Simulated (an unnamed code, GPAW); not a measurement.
# A Li chain with one Cl atom in line: relaxation, then transmission at several levels, part 2 of 4

Aim: the conductance of a Li chain with one Cl atom in line after relaxation, and whether geometry, basis or functional moves it most.

GPAW 26.7.0 and the unnamed code; unnamed-code plane waves; relaxation of the junction with the lead ends held (the session's first sound run).

So far. Step 2 (Relaxing the atoms): The relaxation lowered the energy of the cell by 0.131 eV.

## 3. Plane-wave reference (PBE)

Plane waves give the reference curve, free of the bias of atom-centred orbitals.

This step: unnamed-code plane waves; Landauer transmission by layers, zero bias (unnamed code).

input.yaml

```yaml
crystal:
  lattice:
    - [9.0, 0.0, 0.0]
    - [0.0, 9.0, 0.0]
    - [0.0, 0.0, 36.9476]
  atoms:
    - { symbol: Li, position: [0.5, 0.5, 0.0399214022] }
    - { symbol: Li, position: [0.5, 0.5, 0.1197642066] }
    - { symbol: Li, position: [0.5, 0.5, 0.199607011] }
    - { symbol: Li, position: [0.5, 0.5, 0.2794498154] }
    - { symbol: Li, position: [0.5957492866, 0.3101501218, 0.3437757034] }
    - { symbol: Li, position: [0.5144954532, 0.4636292739, 0.4174121794] }
    - { symbol: Cl, position: [0.4915776347, 0.5062825394, 0.4757764038] }
    - { symbol: Li, position: [0.4929762382, 0.5038673029, 0.5352727145] }
    - { symbol: Li, position: [0.4910931422, 0.5083067283, 0.6269500213] }
    - { symbol: Li, position: [0.5, 0.5, 0.7205501846] }
    - { symbol: Li, position: [0.5, 0.5, 0.800392989] }
    - { symbol: Li, position: [0.5, 0.5, 0.8802357934] }
    - { symbol: Li, position: [0.5, 0.5, 0.9600785978] }
kpoints:
  mp_grid: { grid: [1, 1, 2] }
hamiltonian:
  xc: pbe
scf:
  occupations: { method: fermi_dirac, width: 0.1 }
output:
  transmission:
    leads: [[0, 1]]
    e_range: [-2, 2]
    de: 0.025
    kmesh: [1, 1]
    reduced_basis: true
  write_potential: true
  write_density: true
  volumetric_format: npy
  elf: true
```

On the command line:

```bash
$ dft run input.yaml --threads 4 --pin off --max-ram 8192MiB --backend cpu --events-out ev --progress --plain --runs-dir out
```

Numbers of over 12 decimals in the logs are rounded to 6 here.

What it wrote:

```text
[...]
Crystal: 13 atoms, lattice volume = 2992.756 Å³
Basis set: ecut = 420 eV, 58471 PW (Γ)
Bands: 35, of which v1, the nominal top of the filled ones, is band 22 counted from 1 (21 counted from 0)
Symmetry: 1 space group operations
[...]
k-points: 2
[...]
SCF iter   1: F=—  HF=-3527.440927 eV  |F-HF|=—  |Δ(HF+E_count)|=         —  Δρ=8.63e-4  dr2=3.82e-1  ethr=1.77e-3  ⟨swp⟩=15.0  Hψ=582  notcnv=0
[...]
SCF iter  10: F=-3527.420394 eV  HF=-3527.420394 eV  |F-HF|=5.05e-9  |Δ(HF+E_count)|=   2.37e-8  Δρ=6.75e-7  dr2=3.57e-8  ethr=2.33e-10  ⟨swp⟩=10.5  Hψ=308  notcnv=0
SCF 1 converged in 10 iterations: F = -3527.420394 eV  dr2 = 3.57e-8
[...]
transmission: 46 of 276 steps passed
transmission: 92 of 276 steps passed
[...]
transmission: 276 of 276 steps passed
WARN: The output density's exchange-correlation potential varies sharply where the density is thin. Do not read a vacuum level from v_tot or v_xc, or from such a field of the output density. On a cell that repeats whose density bears no net charge and no dipole along the vacuum's axis use v_es (v_loc + v_h of the components); under efield.dipole_correction with no amplitude use v_es + v_field, which holds any externa [...]
SCF converged after 10 iterations
Free energy (F): -3527.420394 eV
[...]
Internal energy: -3527.144043 eV  (E = F + TS)
E sigma→0 (E₀):  -3527.282218 eV
Entropy (-TS):   -0.276352 eV (-21.258 meV/atom)
Fermi energy:    -2.745645 eV
[...]
--- Band table (eV) ---
  k-point 0: bands = [... 18 lower, -3.3287, -3.1535, -2.9845, -2.7506, -2.4982, -2.1594, -1.8884, -1.5945, ... 9 higher]
  k-point 1: bands = [... 18 lower, -3.3253, -3.1620, -2.9695, -2.7699, -2.4760, -2.1869, -1.8551, -1.6254, ... 9 higher]
--- Transmission ---
  basis      : 717 plane waves across, 46 finite elements along
  points     : 1, standing for a mesh of 1 x 1
  filling    : by the input's occupations and mesh, since the crystals that have channels conduct as metals do. If one of these is a semiconductor, that mesh has misplaced its level
  energies   : 161 from -2.000000 to 2.000000 eV about the Fermi level, 0.025000 eV apart; the leads are filled to 0.000000 eV, and channels, transmission and decay are at 0.000000 eV
  crystal 0  : Li1, at the sites [0, 1], period 2.9500 Å, over 23.60 Å; its Hamiltonian steps by up to 15.9 meV
    offset         : up to 0.0000 Å between an atom of the period and one for which it stands
    filled         : 7.4 meV over the level at which it is neutral
    channels       : 1.000000e0 a spin
    conductance    : 9.5655e13 S/m² at 300 K; may be off by some 0.0 % by where its bands' edges are placed, 0.0 % from the distance to neutral
  junction   : crystal 0 to crystal 0, 0.00 to 34.00 Å
    transmission   : 1.510546e-2 a spin
    error estimate : 1.952209e-6 a spin from the reduction of the transverse basis, at the most 2.520300e-5 at 1.175000 eV
    conductance    : 1.4440e12 S/m² at 300 K (1.4441e12 on every other energy)
    error estimate : 0.0 % from the energy spacing and 0.0 % from band edges of the leads and from resonances (wavevectors taken as independent; lower de), 0.0 % from the reduction of the transverse basis, 2.1 % from the steps of its leads' Hamiltonians or their offsets (lay more layers), 0.5 % from the distance to neutral
    resistance     : 6.8204e-1 Ω µm² beyond half of each lead's own
```

Run time: 36 s. Hardware: 4 threads of Arm Neoverse V2, shared host; peak memory 2.1 GiB.

Reading the cycles: dr2 is the Hartree energy of the density residual (eV), the measure of convergence; HF is the Harris–Foulkes estimate of the energy, which meets the free energy F at convergence.

This step gave:

- free energy: -3527.4204 eV
- lead level: 0 eV from the Fermi level
- transmission at the Fermi level (one spin): 0.01511
- open channels of the lead at the Fermi level (one spin): 1
- step of the potential along the lead: 15.9 meV
- offset of the lead: 0 Å
- filling of the lead less its bulk value, in size: 7.4 meV
- conductance: 0.01510 G₀

One spin. The transmission, zone mean by energy, zero at the Fermi level:

```csv
energy (eV),"transmission, zone mean"
-2.0000,0
-1.7500,0
-1.5000,0
-1.2500,0
-1.0000,0
-0.7500,1.6e-4
-0.5000,0.00264
-0.2500,0.0143
0.0000,0.0151
0.2500,0.0134
0.5000,0.0164
0.7500,0.0267
1.0000,0.0389
1.2000,0.0534
1.2500,0.0483
1.5000,0.00194
1.7500,0.00524
2.0000,0.0238
```

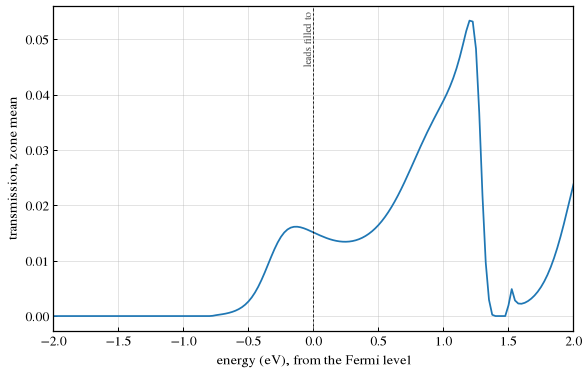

Transmission, zone mean against energy.

One spin. The open channels, zone mean by energy, zero at the Fermi level:

```csv
energy (eV),"open channels, zone mean"
-0.800,0
-0.600,1
-0.400,1
-0.200,1
0.000,1
0.200,1
0.400,1
0.600,1
0.800,1
1.000,1
1.200,1
1.400,0
1.600,2
1.800,2
2.000,2
```

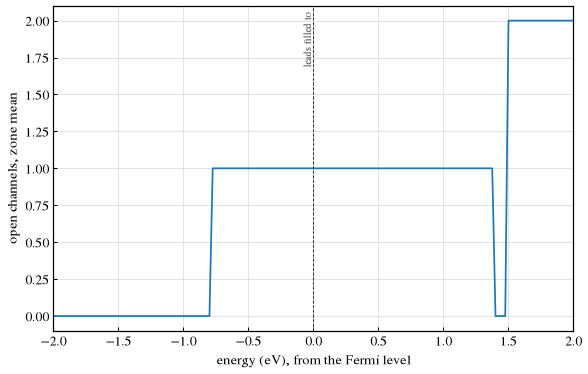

Open channels, zone mean, plotted against energy.

Crystal 0, spin -, k parallel (0, 0); distinct values, listed up to 1.5 1/Å. The Im kz of the slowest decaying states by energy, zero at the Fermi level:

```csv
energy (eV),decay 1 (Å⁻¹),decay 2 (Å⁻¹),decay 3 (Å⁻¹),decay 4 (Å⁻¹)
-2.0000,0.643,0.961,1.18,1.21
-1.7500,0.575,0.926,1.15,1.18
-1.5000,0.497,0.89,1.12,1.15
-1.2500,0.403,0.852,1.08,1.12
-1.0000,0.277,0.812,1.05,1.10
-0.7500,0.771,1.02,1.06,1.21
-0.5000,0.726,0.983,1.03,1.18
-0.2500,0.679,0.947,1.00,1.15
0.0000,0.629,0.909,0.968,1.12
0.2500,0.573,0.869,0.933,1.09
0.5000,0.512,0.828,0.898,1.06
0.7500,0.443,0.784,0.860,1.03
1.0000,0.360,0.737,0.821,0.997
1.2500,0.251,0.688,0.780,0.963
1.5000,0.104,0.634,0.737,0.929
1.7500,0.169,0.575,0.691,0.893
2.0000,0.204,0.509,0.642,0.855
```

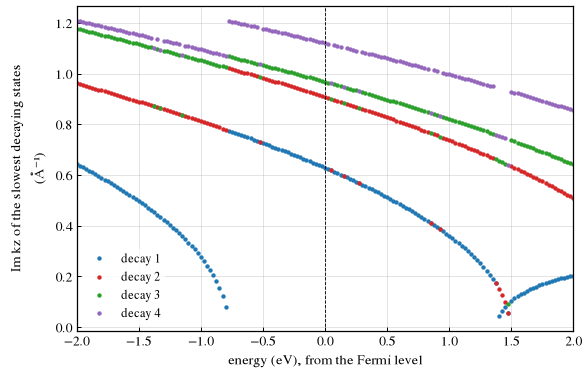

Im kz of the slowest decaying states, plotted against energy.

Crystal 0, spin -, k parallel (0, 0). Table of Re kz of states that move upwards by energy, zero at the Fermi level:

```csv
energy (eV),channel 1 (Å⁻¹),channel 2 (Å⁻¹)
-1.000,-,-
-0.500,0.317,-
0.000,0.535,-
0.500,0.699,-
1.000,0.855,-
1.500,0.0592,0.0592
2.000,0.370,0.370
```

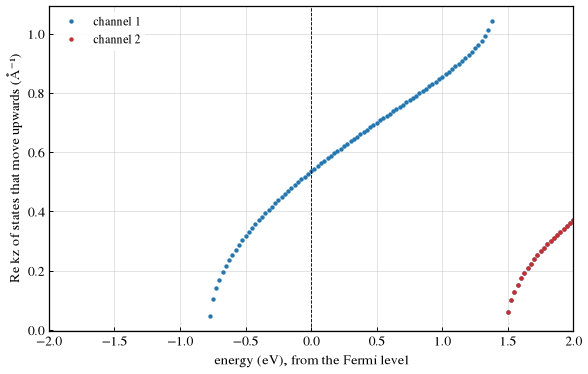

Re kz of states that move upwards against energy.

The electrostatic potential energy of an electron (with the applied field's), less the Fermi level, planar mean oscillates, so the rows of the table below give means over windows of 5 Å about each position, cut where the curve ends. Its maxima inside the range that stand out by 2 % of the span (Å: eV): 3.0: 3.22, 5.9: 3.19, 8.7: 3.14, 11.5: 2.73, 13.9: 2.86, 16.6: 3.02, 18.6: 3.04, 21.6: 3.18, 24.8: 3.23, 28.1: 3.23, 31.0: 3.21, 34.0: 3.23. Its minima: 1.5: 2.42, 4.4: 2.39, 7.4: 2.39, 10.3: 2.16, 12.7: 2.19, 15.4: 2.09, 17.6: 2.04, 19.8: 2.11, 23.2: 2.37, 26.6: 2.34, 29.6: 2.43, 32.5: 2.41, 35.5: 2.42.

The electrostatic potential energy of an electron (with the applied field's), less the Fermi level, planar mean by z; means over each step:

```csv
z (Å),"electrostatic potential energy of an electron (with the applied field's), less the Fermi level, planar mean (eV)"
0,2.85
5,2.89
10,2.68
15,2.56
20,2.73
25,2.81
30,2.94
35,2.89
```

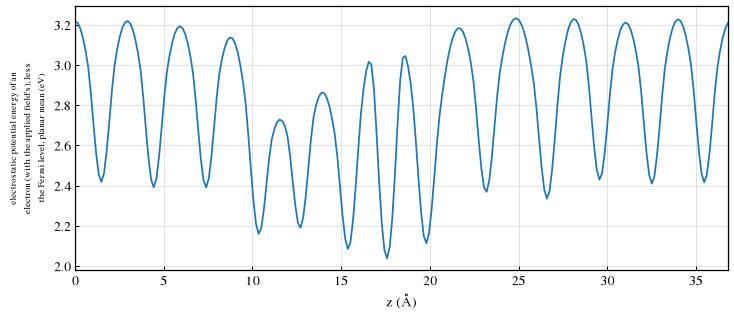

Electrostatic potential energy of an electron (with the applied field's), less the Fermi level, planar mean against z.

The valence density, planar mean oscillates, so the rows of the table below give means over windows of 5 Å about each position, cut where the curve ends. Its maxima inside the range that stand out by 2 % of the span (Å: e/Å³): 1.5: 0.0456, 4.4: 0.0455, 7.4: 0.0457, 10.3: 0.0456, 12.7: 0.0470, 15.4: 0.0432, 17.4: 0.0587, 19.8: 0.0434, 23.2: 0.0451, 26.6: 0.0451, 29.6: 0.0455, 32.5: 0.0455, 35.5: 0.0455. Its minima: 3.5: 0.00465, 5.3: 0.00456, 9.5: 0.00489, 11.2: 0.00501, 14.6: 0.00428, 16.1: 0.00569, 19.1: 0.00533, 20.5: 0.00330, 25.6: 0.00348, 27.5: 0.00482, 31.6: 0.00455, 33.4: 0.00467.

The valence density, planar mean by z; means over each step:

```csv
z (Å),"valence density, planar mean (e/Å³)"
0,0.0140
5,0.0126
10,0.0121
15,0.0205
20,0.0178
25,0.0134
30,0.0115
35,0.0130
```

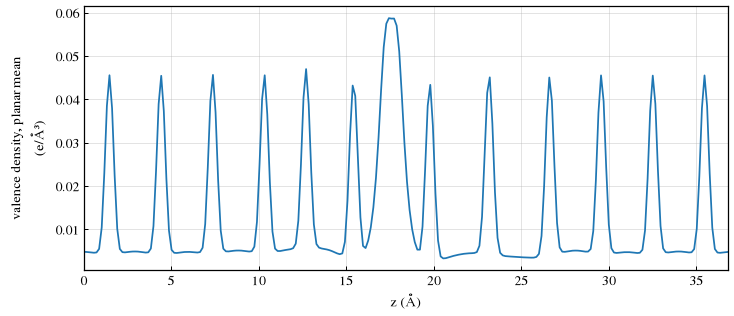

Valence density, planar mean, plotted against z.

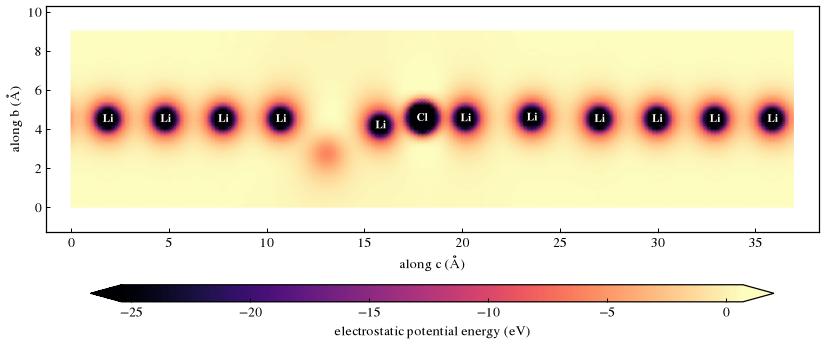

Electrostatic potential energy in the cb plane at fractional x = 0.493, with atoms of Li and Cl within 0.2 Å of it. With pseudopotentials it is smooth inside the atoms' cores, unlike the true potential.

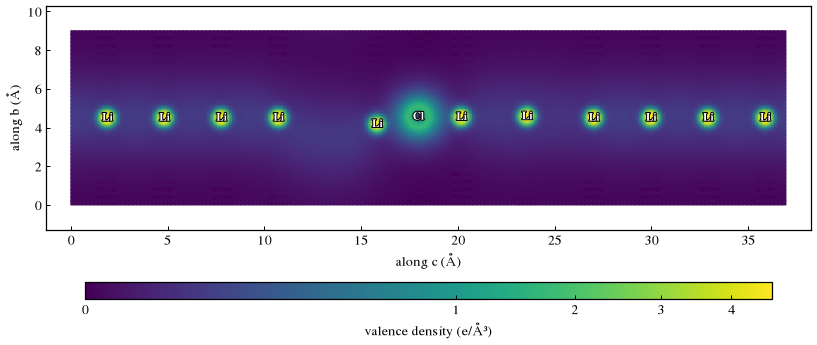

Valence density in the cb plane at fractional x = 0.493, with atoms of Li and Cl within 0.2 Å of it. It is the smooth field of the valence electrons, not physical close to the nuclei. The colour scale is stretched toward low values.

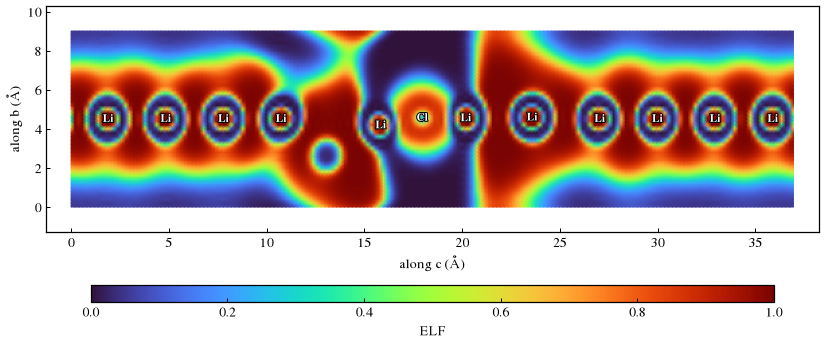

ELF in the cb plane at fractional x = 0.493, with atoms of Li and Cl within 0.2 Å of it. It is the smooth field of the valence electrons, not physical close to the nuclei.

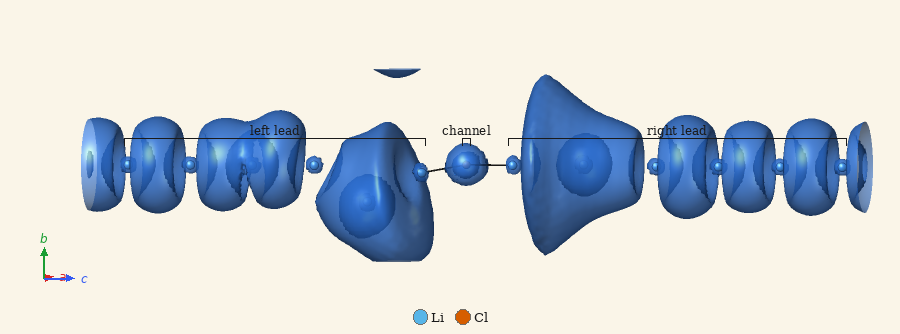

Surface of ELF = 0.85.

T at the Fermi level is 0.0151 of 1 open channels a spin.

(Continued in part 3 of 4.)

[Logs are printed without paths, hosts, clocks, repeated set-up lines and the standing remarks that a program may print on its own settings, such as how far it seeks lower states.]

[Hosts, paths, dates, database ids (printed as entryN), source tags and the programs' standing remarks are cut or masked in the printed files.]
